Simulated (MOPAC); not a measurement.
**Geometry relaxation of BHBr2 (part 1 of 2)**

BHBr2, multiplicity 3, computed with PM6, ROHF, COSMO solvent methanol (MOPAC 23.2.5).

The geometry was optimised with PM6.

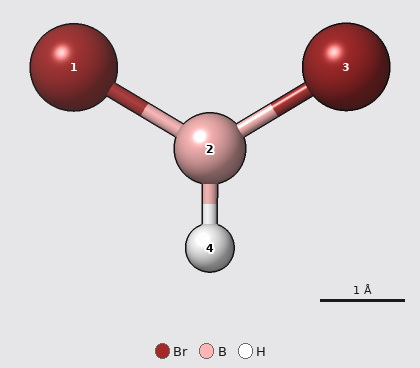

Fig. 1: The input geometry (ball-and-stick view, seen on its broad side; atoms are numbered from 1 in the order of the input). Bond lengths as drawn: B–Br 1.92 Å and B–H 1.19 Å.

**The input (calc.mop)**
```
PM6 EPS=32.6 GNORM=0.05 TRIPLET OPEN(2,2) EF CYCLES=200 AUX(PRECISION=6) T=10M THREADS=1
BBr2H

Br 0.000000 1 0.000000 1 0.000000 1
B 1.915279 1 0.000000 1 0.000000 1
Br 2.835200 1 1.679910 1 0.000000 1
H 2.520909 1 -1.023603 1 -0.000133 1
```

Hardware: 1 thread of Intel Xeon @ 2.50GHz (Skylake/Cascade Lake), 64 GiB of memory available, shared host.

Command:
```bash
mopac calc.mop
```

**What the program printed**
```
MOPAC v23.2.5
PM6 CALCULATION RESULTS

 *  PM6        - The PM6 Hamiltonian to be used
 *  TRIPLET    - SPIN STATE DEFINED AS A TRIPLET
 *  OPEN(M,N)  - THERE ARE 2 ELECTRONS IN 2 LEVELS
 *  EPS=32.6   - USE COSMO IMPLICIT SOLVATION MODEL
 *  EF         - USE EF ROUTINE FOR MINIMUM SEARCH
 *  THREADS=1  - MULTI-THREADING NOT USED
 *  CYCLES=    - DO A MAXIMUM OF 200 STEPS
 *  GNORM      - EXIT WHEN GRADIENT NORM DROPS BELOW 0.050
 *  AUX        - OUTPUT AUXILIARY INFORMATION
PM6 EPS=32.6 GNORM=0.05 TRIPLET OPEN(2,2) EF CYCLES=200 AUX(PRECISION=6) T=10M THREADS=1
 BBr2H

   ATOM   CHEMICAL          X               Y               Z
  NUMBER   SYMBOL      (ANGSTROMS)     (ANGSTROMS)     (ANGSTROMS)

     1      Br          0.00000000  *   0.00000000  *   0.00000000  *
     2       B          1.91527900  *   0.00000000  *   0.00000000  *
     3      Br          2.83520000  *   1.67991000  *   0.00000000  *
     4       H          2.52090900  *  -1.02360300  *  -0.00013300  *

          CARTESIAN COORDINATES

    NO.       ATOM           X           Y           Z

     1        Br          0.0000      0.0000      0.0000
     2         B          1.9153      0.0000      0.0000
     3        Br          2.8352      1.6799      0.0000
     4         H          2.5209     -1.0236     -0.0001

           Empirical Formula: H Br2 B  =     4 atoms

      MOLECULAR POINT GROUP   :   C2v

 TRIPLET STATE CALCULATION

      THERE ARE    8 DOUBLY FILLED LEVELS

      RHF CALCULATION, NO. OF DOUBLY OCCUPIED LEVELS = 8

                       NO. OF SINGLY OCCUPIED LEVELS =    2

          Geometry optimization using EF

          DIAGONAL MATRIX USED AS START HESSIAN
```

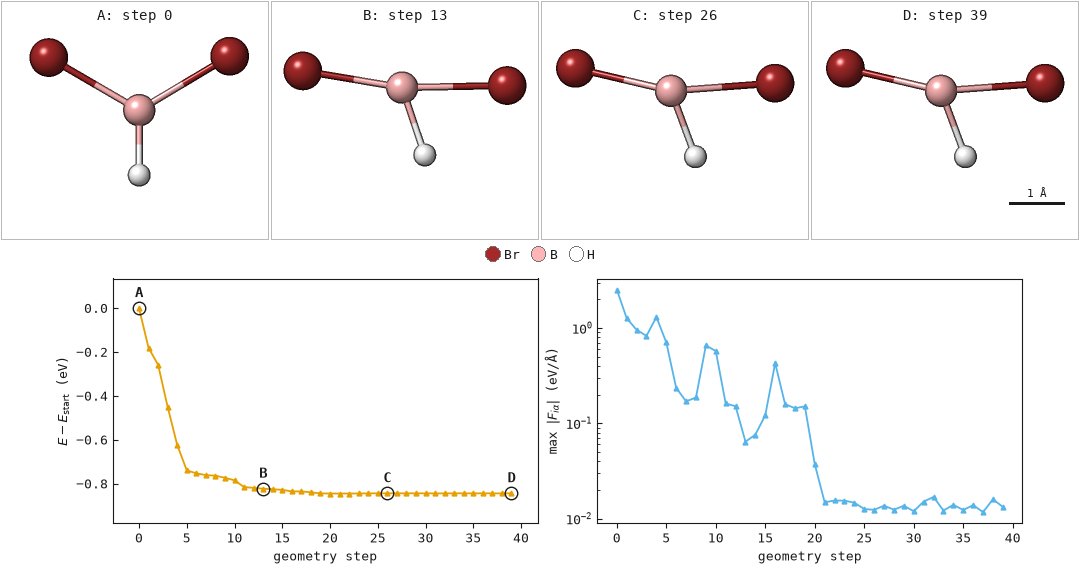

Fig. 2: Frames of the relaxation (ball-and-stick view, seen at a tilt) above the curves, on which the letters mark them (steps are counted from 0).

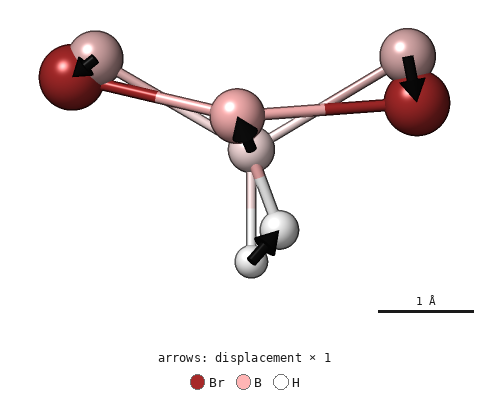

Fig. 3: Start (faint) and end (solid) with the displacements as black arrows, at true length (ball-and-stick view, seen at a tilt). The two geometries are laid on each other by the best rigid fit. Br3 moves most after the best rigid fit: 0.50 Å. By element the largest moves are Br 0.50 Å, H 0.47 Å, B 0.44 Å. Distances before and after: B2–H4 1.189 → 1.296 Å, Br1–B2 1.915 → 1.857 Å. Among the angles that change: Br3–B2–H4 120.7° → 73.0°, Br1–B2–Br3 118.7° → 151.0°, Br1–B2–H4 120.6° → 118.5°. After 39 geometry steps the energy has fallen by 0.844 eV. The largest force component goes from 2.5 to 0.013 eV/Å. (Atoms are counted from 1 in the order of the input.)

```
 CYCLE:     1 TIME:   0.031 TIME LEFT: 10.00M  GRAD.:    78.331 HEAT:  46.19784
 CYCLE:     2 TIME:   0.023 TIME LEFT: 10.00M  GRAD.:    46.500 HEAT:  42.02318
 CYCLE:     3 TIME:   0.016 TIME LEFT: 10.00M  GRAD.:    37.082 HEAT:  40.24679
 CYCLE:     4 TIME:   0.023 TIME LEFT: 10.00M  GRAD.:    28.266 HEAT:  35.81539
 CYCLE:     5 TIME:   0.023 TIME LEFT: 10.00M  GRAD.:    40.132 HEAT:  31.82277
 CYCLE:     6 TIME:   0.016 TIME LEFT: 10.00M  GRAD.:    23.848 HEAT:  29.14936
 CYCLE:     7 TIME:   0.016 TIME LEFT: 10.00M  GRAD.:    11.435 HEAT:  28.83550
 CYCLE:     8 TIME:   0.016 TIME LEFT: 10.00M  GRAD.:     6.917 HEAT:  28.64622
 CYCLE:     9 TIME:   0.016 TIME LEFT: 10.00M  GRAD.:     6.649 HEAT:  28.58809
 CYCLE:    10 TIME:   0.023 TIME LEFT: 10.00M  GRAD.:    19.354 HEAT:  28.36459
 CYCLE:    11 TIME:   0.016 TIME LEFT: 10.00M  GRAD.:    16.796 HEAT:  28.10132
 CYCLE:    12 TIME:   0.039 TIME LEFT: 10.00M  GRAD.:     5.435 HEAT:  27.38941
 CYCLE:    13 TIME:   0.016 TIME LEFT: 10.00M  GRAD.:     5.788 HEAT:  27.30752
 CYCLE:    14 TIME:   0.016 TIME LEFT: 10.00M  GRAD.:     2.738 HEAT:  27.21393
 CYCLE:    15 TIME:   0.016 TIME LEFT:  9.99M  GRAD.:     2.357 HEAT:  27.16381
 CYCLE:    16 TIME:   0.016 TIME LEFT:  9.99M  GRAD.:     4.708 HEAT:  27.09612
 CYCLE:    17 TIME:   0.023 TIME LEFT:  9.99M  GRAD.:    15.645 HEAT:  26.93481
 CYCLE:    18 TIME:   0.016 TIME LEFT:  9.99M  GRAD.:     6.665 HEAT:  26.93208
 CYCLE:    19 TIME:   0.016 TIME LEFT:  9.99M  GRAD.:     6.082 HEAT:  26.84050
 CYCLE:    20 TIME:   0.039 TIME LEFT:  9.99M  GRAD.:     5.887 HEAT:  26.72717
 CYCLE:    21 TIME:   0.016 TIME LEFT:  9.99M  GRAD.:     1.674 HEAT:  26.70826
 CYCLE:    22 TIME:   0.023 TIME LEFT:  9.99M  GRAD.:     0.659 HEAT:  26.70793
 CYCLE:    23 TIME:   0.047 TIME LEFT:  9.99M  GRAD.:     0.570 HEAT:  26.70781
 CYCLE:    24 TIME:   0.117 TIME LEFT:  9.99M  GRAD.:     0.564 HEAT:  26.71643
 CYCLE:    25 TIME:   0.070 TIME LEFT:  9.99M  GRAD.:     0.540 HEAT:  26.72537
 CYCLE:    26 TIME:   0.031 TIME LEFT:  9.99M  GRAD.:     0.524 HEAT:  26.73103
 CYCLE:    27 TIME:   0.016 TIME LEFT:  9.99M  GRAD.:     0.494 HEAT:  26.73120
 CYCLE:    28 TIME:   0.016 TIME LEFT:  9.99M  GRAD.:     0.511 HEAT:  26.72994
 CYCLE:    29 TIME:   0.016 TIME LEFT:  9.99M  GRAD.:     0.498 HEAT:  26.73081
 CYCLE:    30 TIME:   0.016 TIME LEFT:  9.99M  GRAD.:     0.512 HEAT:  26.72999
 CYCLE:    31 TIME:   0.016 TIME LEFT:  9.99M  GRAD.:     0.495 HEAT:  26.72908
 CYCLE:    32 TIME:   0.023 TIME LEFT:  9.99M  GRAD.:     0.549 HEAT:  26.72436
 CYCLE:    33 TIME:   0.031 TIME LEFT:  9.99M  GRAD.:     0.690 HEAT:  26.72311
 CYCLE:    34 TIME:   0.031 TIME LEFT:  9.99M  GRAD.:     0.492 HEAT:  26.73106
 CYCLE:    35 TIME:   0.023 TIME LEFT:  9.98M  GRAD.:     0.520 HEAT:  26.72978
 CYCLE:    36 TIME:   0.031 TIME LEFT:  9.98M  GRAD.:     0.496 HEAT:  26.73084
 CYCLE:    37 TIME:   0.023 TIME LEFT:  9.98M  GRAD.:     0.517 HEAT:  26.72985
 CYCLE:    38 TIME:   0.031 TIME LEFT:  9.98M  GRAD.:     0.490 HEAT:  26.72913
 CYCLE:    39 TIME:   0.023 TIME LEFT:  9.98M  GRAD.:     0.587 HEAT:  26.72426
 CYCLE:    40 TIME:   0.023 TIME LEFT:  9.98M  GRAD.:     0.511 HEAT:  26.73072

 HEAT OF FORMATION IS ESSENTIALLY STATIONARY

 -------------------------------------------------------------------------------
 PM6 EPS=32.6 GNORM=0.05 TRIPLET OPEN(2,2) EF CYCLES=200 AUX(PRECISION=6) T=10M THREADS=1
 BBr2H

     GEOMETRY OPTIMISED USING EIGENVECTOR FOLLOWING (EF).
     SCF FIELD WAS ACHIEVED

                              PM6 CALCULATION

          FINAL HEAT OF FORMATION =         26.73055 KCAL/MOL =     111.84062 KJ/MOL
          VAN DER WAALS AREA      =        108.63 SQUARE ANGSTROMS

          DIELECTRIC ENERGY       =         -0.19598 EV
          COSMO AREA              =        108.63 SQUARE ANGSTROMS
          COSMO VOLUME            =         93.43 CUBIC ANGSTROMS

          GRADIENT NORM           =          0.51089          =       0.25545 PER ATOM
          NO. OF FILLED LEVELS    =          8
          AND NO. OF OPEN LEVELS  =          2
          MOLECULAR WEIGHT        =        171.6259         POINT GROUP:  C1

          MOLECULAR DIMENSIONS (Angstroms)

            Atom       Atom       Distance
           Br     3   Br     1     3.64902
            H     4   Br     3     1.44602
            B     2   Br     3     0.35483

          SCF CALCULATIONS        =         57

          WALL-CLOCK TIME         =      1.039 SECONDS
          COMPUTATION TIME        =      1.039 SECONDS

   ATOM   CHEMICAL          X               Y               Z
  NUMBER   SYMBOL      (ANGSTROMS)     (ANGSTROMS)     (ANGSTROMS)

     1      Br         -0.11006482  *  -0.19327291  *  -0.05037787  *
     2       B          1.60622414  *   0.42612364  *   0.29455227  *
     3      Br          3.04860421  *   1.63378317  *  -0.04654895  *
     4       H          2.61293333  *  -0.28756678  *  -0.10175840  *

                             CARTESIAN COORDINATES

   1   Br       -0.110064818    -0.193272910    -0.050377871
   2    B        1.606224140     0.426123639     0.294552270
   3   Br        3.048604212     1.633783173    -0.046548953
   4    H        2.612933335    -0.287566775    -0.101758403

           Empirical Formula: H Br2 B  =     4 atoms

      MOLECULAR POINT GROUP   :   C1

                  EIGENVALUES
 -27.36745 -26.92565 -18.55731 -13.96291 -13.02394 -12.37081 -11.30865 -11.20042
  -6.20159  -4.65633  -0.77929   0.52214   3.00739 111.09550 111.33827 111.38734
 112.16520 112.18980 113.47961 113.48445 114.17467 114.29486 114.51742

              NET ATOMIC CHARGES AND DIPOLE CONTRIBUTIONS

  ATOM NO.   TYPE          CHARGE      No. of ELECS.   s-Pop       p-Pop       d-Pop
    1         Br          -0.124011        7.1240     1.97234     5.14795     0.00372
    2          B          -0.109657        3.1097     1.43016     1.67949
    3         Br          -0.007116        7.0071     1.97739     5.02478     0.00495
    4          H           0.240785        0.7592     0.75922
 DIPOLE           X         Y         Z       TOTAL
 POINT-CHG.     2.137    -0.498    -0.241     2.208
 HYBRID         0.108    -0.117    -0.592     0.613
 SUM            2.245    -0.615    -0.833     2.473

          ATOMIC ORBITAL ELECTRON POPULATIONS

     Atom    s        px        py        pz      x^2-y^2     xz        z^2       yz        xy
    1 Br   1.97234   1.43824   1.84122   1.86850   0.00145   0.00055   0.00053   0.00010   0.00109
    2  B   1.43016   0.67868   0.64478   0.35603
    3 Br   1.97739   1.67844   1.44324   1.90310   0.00194   0.00035   0.00082   0.00025   0.00159
    4  H   0.75922

 *                    *
 * JOB ENDED NORMALLY *
 *                    *

 TOTAL JOB TIME:             1.04 SECONDS

 == MOPAC DONE ==
```

**Trajectory as extended XYZ (Å, eV, eV/Å), 40 frames, from step=0 to step=39**
```
4
Properties=species:S:1:pos:R:3:forces:R:3 step=0 energy=2.00333
Br    0.0000    0.0000    0.0000    0.5372  -0.8209   0.0003
B     1.9153    0.0000    0.0000   -1.5061   2.5264  -0.0010
Br    2.8352    1.6799    0.0000    0.4666  -0.8609   0.0000
H     2.5209   -1.0236   -0.0001    0.5023  -0.8446   0.0007
4
Properties=species:S:1:pos:R:3:forces:R:3 step=1 energy=1.82230
Br    0.0063   -0.0174    0.0000    0.2683  -0.7659  -0.0001
B     1.8783    0.1229   -0.0001   -0.4239  -0.4867   0.0012
Br    2.8412    1.6562    0.0000    0.9076  -0.0129  -0.0002
H     2.5317   -1.0607    0.0000   -0.7520   1.2655  -0.0009
4
Properties=species:S:1:pos:R:3:forces:R:3 step=2 energy=1.74527
Br    0.0018   -0.0267    0.0000    0.1565  -0.7301  -0.0010
B     1.8596    0.1298    0.0000   -0.3680  -0.0837   0.0051
Br    2.8543    1.6581    0.0000    0.7873  -0.1423  -0.0016
H     2.5173   -1.0166   -0.0001   -0.5758   0.9561  -0.0026
4
Properties=species:S:1:pos:R:3:forces:R:3 step=3 energy=1.55310
Br   -0.0194   -0.0689   -0.0001   -0.2240  -0.5761  -0.0032
B     1.7892    0.1935    0.0010   -0.3302   0.8267   0.0101
Br    2.9073    1.6597   -0.0001    0.5074  -0.2609  -0.0032
H     2.4641   -0.8646   -0.0014    0.0468   0.0103  -0.0037
4
Properties=species:S:1:pos:R:3:forces:R:3 step=4 energy=1.37997
Br   -0.0592   -0.1431   -0.0003   -0.6242  -0.4097  -0.0036
B     1.6779    0.3365    0.0030   -0.0636   1.3027   0.0136
Br    2.9958    1.6585   -0.0003    0.1072  -0.3407  -0.0025
H     2.3950   -0.6609   -0.0039    0.5807  -0.5523  -0.0075
4
Properties=species:S:1:pos:R:3:forces:R:3 step=5 energy=1.26404
Br   -0.1074   -0.2250   -0.0007   -0.2381  -0.0863  -0.0035
B     1.5741    0.5152    0.0060    0.0162   0.7051   0.0106
Br    3.0881    1.6539   -0.0007   -0.2667  -0.3663  -0.0018
H     2.3419   -0.4759   -0.0076    0.4886  -0.2525  -0.0053
4
Properties=species:S:1:pos:R:3:forces:R:3 step=6 energy=1.25043
Br   -0.1243   -0.2624   -0.0011    0.1387   0.2025  -0.0005
B     1.5303    0.6215    0.0090   -0.0798  -0.1628   0.0011
Br    3.1224    1.6423   -0.0011   -0.2349  -0.2013  -0.0026
H     2.3317   -0.3882   -0.0104    0.1760   0.1616   0.0020
4
Properties=species:S:1:pos:R:3:forces:R:3 step=7 energy=1.24222
Br   -0.1120   -0.2447   -0.0011   -0.0345   0.0763  -0.0026
B     1.5503    0.5878    0.0089   -0.0641  -0.0963   0.0059
Br    3.1009    1.6409   -0.0011   -0.0712  -0.1230  -0.0042
H     2.3471   -0.4229   -0.0096    0.1699   0.1430   0.0009
4
Properties=species:S:1:pos:R:3:forces:R:3 step=8 energy=1.23970
Br   -0.1086   -0.2415   -0.0013   -0.1081   0.0443  -0.0032
B     1.5511    0.5843    0.0101   -0.0608  -0.0867   0.0070
Br    3.0963    1.6386   -0.0013   -0.0177  -0.0840  -0.0048
H     2.3557   -0.4189   -0.0099    0.1866   0.1265   0.0010
```
